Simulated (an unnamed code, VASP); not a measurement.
# CdS (CdS(110)) in two plane-wave programs

Wanted: the spread between two codes on one cell, functional and k mesh. Of the first pair: The structure shown is the end of the VASP relaxation below. Valence electrons are named where the data sets of a main pair hold unlike numbers.

Main program and level: unnamed code; plane waves, with VASP 6.6.1 beside it; single point at PBE and band structure at PBE.

## (1) The starting structure

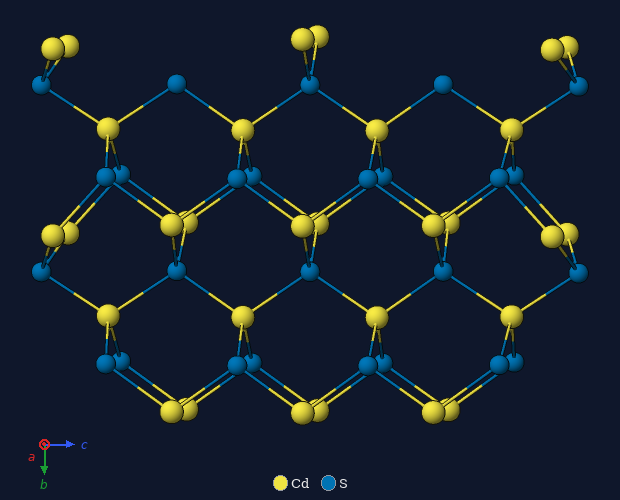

The cell as given, from the side, with the c axis across the page (cadmium yellow, sulfur blue). 1×2×1 cells are drawn. Some periodic images of atoms are drawn too.

The cell holds 18 atoms: 9 Cd and 9 S. Its edges and angles: a = 4.189 Å, b = 5.925 Å, c = 32.757 Å, α = 90.0°, β = 90.0°, γ = 90.0°. It derives from CdS. As first built, before any earlier steps moved the atoms (in the runner's words): 9 layers, cut at this functional's lattice. Vacuum lies along c.

## (2) VASP: relaxation, PBE

This run makes the geometry at which the two programs are then compared.

Lines of VASP's logs that name or quote its potential files are left out.

Contents of INCAR:

```
SYSTEM = CdS
PREC = Normal
ENCUT = 320
EDIFF = 1E-05
NELM = 120
ISMEAR = 0
SIGMA = 0.03
LREAL = Auto
ALGO = Fast
GGA = PE
NBANDS = 100
LORBIT = 11
LWAVE = .FALSE.
LCHARG = .FALSE.
KPAR = 2
NCORE = 2
IBRION = 2
NSW = 60
ISIF = 2
EDIFFG = -0.03
POTIM = 0.4
MAXMIX = 40
IDIPOL = 3
LDIPOL = .TRUE.
DIPOL = 0.5 0.5 0.5
```

Contents of POSCAR:

```
CdS
1.0
    4.1893536146      0.0000000000      0.0000000000
    0.0000000000      5.9246406994      0.0000000000
    0.0000000000      0.0000000000     32.7574144586
Cd S
9 9
Direct
    0.0000000000      0.0000000000      0.2442195200
    0.5000000000      0.5000000000      0.3081646400
    0.0000000000      0.0000000000      0.3721097600
    0.5000000000      0.5000000000      0.4360548800
    0.0000000000      0.0000000000      0.5000000000
    0.5000000000      0.5000000000      0.5639451200
    0.0000000000      0.0000000000      0.6278902400
    0.5000000000      0.5000000000      0.6918353600
    0.0000000000      0.0000000000      0.7557804800
    0.0000000000      0.7500000000      0.3081646400
    0.5000000000      0.2500000000      0.2442195200
    0.0000000000      0.7500000000      0.4360548800
    0.5000000000      0.2500000000      0.3721097600
    0.0000000000      0.7500000000      0.5639451200
    0.5000000000      0.2500000000      0.5000000000
    0.0000000000      0.7500000000      0.6918353600
    0.5000000000      0.2500000000      0.6278902400
    0.5000000000      0.2500000000      0.7557804800
```

Contents of KPOINTS:

```
Automatic mesh
0
Gamma
6 4 1
0 0 0
```

PAW data sets: Cd and S (PBE family, release 64).

Run with:

```console
> mpirun -np 4 vasp_std
```

Numbers of over 12 decimals in the logs are rounded to 6 here.

The log of the run:

```text
[banner, memory and clock lines left out]
running    4 mpi-ranks, on    1 nodes
 distrk:  each k-point on    2 cores,    2 groups
 distr:  one band on    2 cores,    1 groups

 POSCAR found type information on POSCAR CdS
 POSCAR found :  2 types and      18 ions
 LDA part: xc-table for (Slater+PW92), standard interpolation
 POSCAR, INCAR and KPOINTS ok, starting setup
 FFT: planning ... GRIDC
 FFT: planning ... GRID_SOFT
 FFT: planning ... GRID
 WAVECAR not read
 entering main loop
       N       E                     dE             d eps       ncg     rms          rms(c)
DAV:   1     0.926187813242E+03    0.92619E+03   -0.56450E+04  2584   0.934E+02
DAV:   2     0.228342736070E+02   -0.90335E+03   -0.87455E+03  2788   0.277E+02
DAV:   3    -0.567086594405E+02   -0.79543E+02   -0.78645E+02  2712   0.737E+01
DAV:   4    -0.592722244586E+02   -0.25636E+01   -0.25500E+01  2744   0.129E+01
DAV:   5    -0.593553665983E+02   -0.83142E-01   -0.83094E-01  2808   0.225E+00    0.223E+01
RMM:   6    -0.536698471686E+02    0.56855E+01   -0.12252E+01  2400   0.816E+00    0.186E+01
RMM:   7    -0.535777869762E+02    0.92060E-01   -0.59156E+00  2400   0.484E+00    0.527E+00
RMM:   8    -0.534366224640E+02    0.14116E+00   -0.49984E-01  2400   0.169E+00    0.261E+00
RMM:   9    -0.534467997132E+02   -0.10177E-01   -0.19661E-01  2400   0.110E+00    0.105E+00
RMM:  10    -0.534425901811E+02    0.42095E-02   -0.27562E-02  2406   0.562E-01    0.323E-01
RMM:  11    -0.534453220884E+02   -0.27319E-02   -0.86532E-03  2441   0.291E-01    0.188E-01
RMM:  12    -0.534452574671E+02    0.64621E-04   -0.16197E-03  2451   0.114E-01    0.393E-02
RMM:  13    -0.534455905905E+02   -0.33312E-03   -0.40791E-04  2480   0.555E-02    0.308E-02
RMM:  14    -0.534457745534E+02   -0.18396E-03   -0.15896E-04  2451   0.351E-02    0.618E-02
RMM:  15    -0.534458655800E+02   -0.91027E-04   -0.80918E-05  1855   0.216E-02    0.131E-02
RMM:  16    -0.534459885516E+02   -0.12297E-03   -0.21947E-05  1582   0.116E-02    0.789E-03
RMM:  17    -0.534460206463E+02   -0.32095E-04   -0.73676E-06  1462   0.575E-03    0.307E-03
RMM:  18    -0.534460585511E+02   -0.37905E-04   -0.85365E-06  1418   0.508E-03    0.358E-03
RMM:  19    -0.534460702034E+02   -0.11652E-04   -0.14342E-06   812   0.260E-03    0.151E-03
RMM:  20    -0.534460755517E+02   -0.53484E-05   -0.14182E-06   757   0.243E-03
   1 F= -.53446076E+02 E0= -.53446076E+02  d E =-.534461E+02
[... from here on, the cycles between the ionic steps are left out ...]
   2 F= -.53611990E+02 E0= -.53611990E+02  d E =-.165914E+00
   8 F= -.54179718E+02 E0= -.54179718E+02  d E =-.132757E-01
   9 F= -.54181058E+02 E0= -.54181058E+02  d E =-.146164E-01
  10 F= -.54187902E+02 E0= -.54187902E+02  d E =-.684374E-02
  11 F= -.54190275E+02 E0= -.54190275E+02  d E =-.921627E-02
  12 F= -.54195024E+02 E0= -.54195024E+02  d E =-.474980E-02
  13 F= -.54195273E+02 E0= -.54195273E+02  d E =-.499882E-02
  14 F= -.54196902E+02 E0= -.54196902E+02  d E =-.162870E-02
  15 F= -.54197022E+02 E0= -.54197022E+02  d E =-.174826E-02
 curvature:  -5.42 expect dE=-0.200E-02 dE for cont linesearch -0.121E-04
 trial: gam= 0.64760 g(F)=  0.368E-03 g(S)=  0.000E+00 ort =-0.550E-04 (trialstep = 0.404E+01)
 search vector abs. value=  0.867E-03
 bond charge predicted
       N       E                     dE             d eps       ncg     rms          rms(c)
DAV:   1    -0.541951953064E+02    0.18255E-02   -0.33197E+00  2416   0.544E+00    0.403E-01
RMM:   2    -0.541965144567E+02   -0.13192E-02   -0.26572E-02  2400   0.548E-01    0.334E-01
RMM:   3    -0.541979222825E+02   -0.14078E-02   -0.45826E-03  2402   0.219E-01    0.184E-01
RMM:   4    -0.541980283796E+02   -0.10610E-03   -0.12439E-03  2440   0.107E-01    0.103E-01
RMM:   5    -0.541977907349E+02    0.23764E-03   -0.43627E-04  2443   0.623E-02    0.501E-02
RMM:   6    -0.541978203843E+02   -0.29649E-04   -0.19439E-04  2524   0.372E-02    0.364E-02
RMM:   7    -0.541979310364E+02   -0.11065E-03   -0.40207E-05  1692   0.195E-02    0.429E-02
RMM:   8    -0.541979965483E+02   -0.65512E-04   -0.19748E-05  1529   0.104E-02    0.436E-02
RMM:   9    -0.541980132077E+02   -0.16659E-04   -0.43754E-06  1433   0.553E-03    0.344E-02
RMM:  10    -0.541980198518E+02   -0.66440E-05   -0.31685E-06  1419   0.417E-03
  16 F= -.54198020E+02 E0= -.54198020E+02  d E =-.998146E-03
 trial-energy change:   -0.000998  1 .order   -0.000937   -0.001345   -0.000530
 step:   5.6615(harm=  6.6758)  dis= 0.00745  next Energy=   -54.198130 (dE=-0.111E-02)
 reached required accuracy - stopping structural energy minimisation
```

OUTCAR, selected parts (step 2):

```text
ion  position               nearest neighbor table
   1  0.000  0.000  0.244-  10 2.57  11 2.57  11 2.57
   2  0.500  0.500  0.308-  11 2.57  13 2.57  10 2.57  10 2.57
   3  0.000  0.000  0.372-  10 2.57  12 2.57  13 2.57  13 2.57
   4  0.500  0.500  0.436-  13 2.57  15 2.57  12 2.57  12 2.57
   5  0.000  0.000  0.500-  12 2.57  14 2.57  15 2.57  15 2.57
   6  0.500  0.500  0.564-  15 2.57  17 2.57  14 2.57  14 2.57
   7  0.000  0.000  0.628-  14 2.57  16 2.57  17 2.57  17 2.57
   8  0.500  0.500  0.692-  17 2.57  18 2.57  16 2.57  16 2.57
   9  0.000  0.000  0.756-  16 2.57  18 2.57  18 2.57
  10  0.000  0.750  0.308-   1 2.57   3 2.57   2 2.57   2 2.57
  11  0.500  0.250  0.244-   2 2.57   1 2.57   1 2.57
  12  0.000  0.750  0.436-   3 2.57   5 2.57   4 2.57   4 2.57
  13  0.500  0.250  0.372-   2 2.57   4 2.57   3 2.57   3 2.57
  14  0.000  0.750  0.564-   5 2.57   7 2.57   6 2.57   6 2.57
  15  0.500  0.250  0.500-   4 2.57   6 2.57   5 2.57   5 2.57
  16  0.000  0.750  0.692-   7 2.57   9 2.57   8 2.57   8 2.57
  17  0.500  0.250  0.628-   6 2.57   8 2.57   7 2.57   7 2.57
  18  0.500  0.250  0.756-   8 2.57   9 2.57   9 2.57

  LATTYP: Found a simple orthorhombic cell.
 ALAT       =     4.1893536146
 B/A-ratio  =     1.4142135624
 C/A-ratio  =     7.8192049352

 Subroutine GETGRP returns: Found  4 space group operations
 (whereof  4 operations were pure point group operations)

The static configuration has the point symmetry C_2v.

 Found     12 irreducible k-points:

   k-points           NKPTS =     12   k-points in BZ     NKDIM =     12   number of bands    NBANDS=    100

   dimension x,y,z NGX =    18 NGY =   28 NGZ =  144
   dimension x,y,z NGXF=    36 NGYF=   56 NGZF=  288

   ENCUT  =  320.0 eV  23.52 Ry    4.85 a.u.   6.11  8.64 47.78*2*pi/ulx,y,z

   NELECT =     162.0000    total number of electrons

 k-points in reciprocal lattice and weights: Automatic mesh
   0.00000000  0.00000000  0.00000000       0.042
   0.16666667  0.00000000  0.00000000       0.083
   0.33333333  0.00000000  0.00000000       0.083
   0.50000000  0.00000000  0.00000000       0.042
   0.00000000  0.25000000  0.00000000       0.083
   0.16666667  0.25000000  0.00000000       0.167
   0.33333333  0.25000000  0.00000000       0.167
   0.50000000  0.25000000  0.00000000       0.083
   0.00000000  0.50000000  0.00000000       0.042
   0.16666667  0.50000000  0.00000000       0.083
   0.33333333  0.50000000  0.00000000       0.083
   0.50000000  0.50000000  0.00000000       0.042

 dipolmoment           0.000000      0.000000     -0.000000 electrons x Angstroem

 average (electrostatic) potential at core
       1 -42.6401       2 -42.4686       3 -42.5073       4 -42.4883       5 -42.4784
       6 -42.4883       7 -42.5073       8 -42.4686       9 -42.6401      10 -92.4590
      11 -92.0940      12 -92.3891      13 -92.3667      14 -92.3891      15 -92.3657
      16 -92.4590      17 -92.3667      18 -92.0940

 E-fermi :  -1.8542

 k-point     1 :       0.0000    0.0000    0.0000
  band No.  band energies     occupation
    ...
     77      -2.1470      2.00000
     78      -2.1057      2.00000
     79      -2.0830      2.00000
     80      -2.0372      2.00000
     81      -1.9993      2.00000
     82      -0.6839      0.00000
     83      -0.1122      0.00000
     84       0.5369      0.00000
     85       1.1803      0.00000
     86       1.6102      0.00000
    ...

 k-point     2 :       0.1667    0.0000    0.0000
  band No.  band energies     occupation
    ...
     77      -2.6489      2.00000
     78      -2.4733      2.00000
     79      -2.4465      2.00000
     80      -2.2841      2.00000
     81      -2.1876      2.00000
     82       0.1341      0.00000
     83       0.5263      0.00000
     84       1.0514      0.00000
     85       1.5666      0.00000
     86       1.8129      0.00000
    ...

 k-point     3 :       0.3333    0.0000    0.0000
  band No.  band energies     occupation
    ...
     77      -3.0513      2.00000
     78      -2.9706      2.00000
     79      -2.8241      2.00000
     80      -2.6075      2.00000
     81      -2.4044      2.00000
     82       1.1859      0.00000
     83       1.3293      0.00000
     84       1.5300      0.00000
     85       1.7351      0.00000
     86       1.8205      0.00000
    ...

  Total       -0.2332947     -0.2727659     -0.6048076      0.0000000      0.0000000      0.0000000
  in kB       -0.4597236     -0.5375044     -1.1918159      0.0000000      0.0000000      0.0000000
  external PRESSURE =      -0.7296813 kB  Pullay stress =       0.0000000 kB

  energy-cutoff  :      320.00
  volume of cell :      813.05
      direct lattice vectors                 reciprocal lattice vectors
     4.189353615  0.000000000  0.000000000     0.238700308  0.000000000  0.000000000
     0.000000000  5.924640699  0.000000000     0.000000000  0.168786607  0.000000000
     0.000000000  0.000000000 32.757414459     0.000000000  0.000000000  0.030527440

 POSITION                                       TOTAL-FORCE (eV/Angst)
 -----------------------------------------------------------------------------------
      0.00000      0.30394      8.41110         0.000000      0.014855      0.004963
      2.09468      2.88055      9.94084         0.000000     -0.008372      0.003562
      0.00000      5.88127     12.20209        -0.000000     -0.003108      0.009987
      2.09468      2.91940     14.23903        -0.000000     -0.008640      0.017733
      4.18935      5.91214     16.37871        -0.000000     -0.013667      0.000000
      2.09468      2.91940     18.51838        -0.000000     -0.008640     -0.017733
      0.00000      5.88127     20.55532        -0.000000     -0.003108     -0.009987
      2.09468      2.88055     22.81657         0.000000     -0.008372     -0.003562
      4.18935      0.30394     24.34631        -0.000000      0.014855     -0.004963
      4.18935      4.36671     10.10036        -0.000000      0.018986      0.005200
      2.09468      1.49610      7.80586        -0.000000      0.013249     -0.006436
      4.18935      4.40996     14.28994        -0.000000     -0.012615     -0.016343
      2.09468      1.45129     12.12879        -0.000000     -0.000823      0.006758
      4.18935      4.40996     18.46748        -0.000000     -0.012615      0.016343
      2.09468      1.47233     16.37871        -0.000000     -0.013399      0.000000
      4.18935      4.36671     22.65705        -0.000000      0.018986     -0.005200
      2.09468      1.45129     20.62863        -0.000000     -0.000823     -0.006758
      2.09468      1.49610     24.95155         0.000000      0.013249      0.006436
 -----------------------------------------------------------------------------------
    total drift:                                0.000000     -0.007599     -0.000019

  FREE ENERGIE OF THE ION-ELECTRON SYSTEM (eV)
  ---------------------------------------------------
  free  energy   TOTEN  =       -54.1980198518 eV

  energy  without entropy=      -54.1980198518  energy(sigma->0) =      -54.19801985

 reached required accuracy - stopping structural energy minimisation

 vacuum level on the upper side and lower side of the slab         3.669         3.669

 total charge
# of ion       s       p       d       tot
------------------------------------------
    1        0.463   0.283   9.526  10.272
    2        0.421   0.299   9.537  10.256
    3        0.419   0.298   9.538  10.254
    4        0.417   0.295   9.539  10.251
    5        0.418   0.297   9.539  10.254
    6        0.417   0.295   9.539  10.251
    7        0.419   0.298   9.538  10.254
    8        0.421   0.299   9.537  10.256
    9        0.463   0.283   9.526  10.272
   10        1.326   2.380   0.000   3.707
   11        1.341   2.341   0.000   3.681
   12        1.325   2.381   0.000   3.706
   13        1.327   2.374   0.000   3.701
   14        1.325   2.381   0.000   3.706
   15        1.326   2.378   0.000   3.703
   16        1.326   2.380   0.000   3.707
   17        1.327   2.374   0.000   3.701
   18        1.341   2.341   0.000   3.681
--------------------------------------------------
tot         15.822  23.976  85.817 125.615

[... 3 further parts left out ...]
```

The gap is read on the k-mesh alone, so it is an upper bound where the band edges lie off the mesh. The run keeps the 4 symmetry operations of its start, so it cannot find a distortion of lower symmetry.

(Part 1 of 3 ends here.)

[Lines on the potential files, build, host, timing and source positions are cut from VASP's logs without a mark.]

[Logs are printed without paths, hosts, clocks, repeated set-up lines and the standing remarks that a program may print on its own settings, such as how far it seeks lower states.]

[Hosts, paths, dates, database ids (printed as entryN), source tags and the programs' standing remarks are cut or masked in the printed files.]
